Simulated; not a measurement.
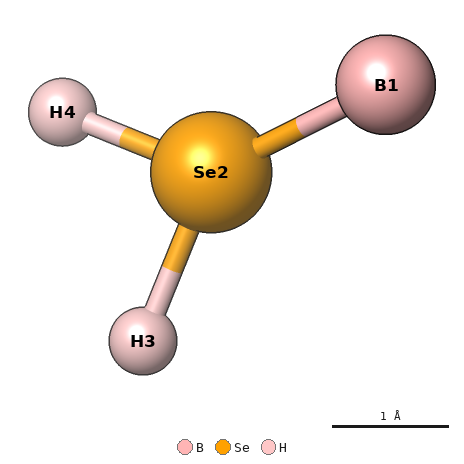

Orthographic view. Distant atoms are faded towards the background colour. Charge −1, singlet. The geometry was computed by an optimisation with PBE0-D4/def2-TZVPD. No frequency run is at hand to confirm it as a minimum.

Give the geometry as a Z-matrix, atoms in numerical order, with these reference atoms: 2 to 1; 3 to 2, 1; 4 to 2, 3, 1.

```
B  
Se   1   1.896
H    2   1.604   1   137.3
H    2   1.604   3    85.4   1   180.0
```

Cost: the PBE0-D4/def2-TZVPD run behind this (4 atoms in its input) took 11 s of wall time on 2 threads of Arm Neoverse V1. The host was shared with other jobs. The program was a development build.
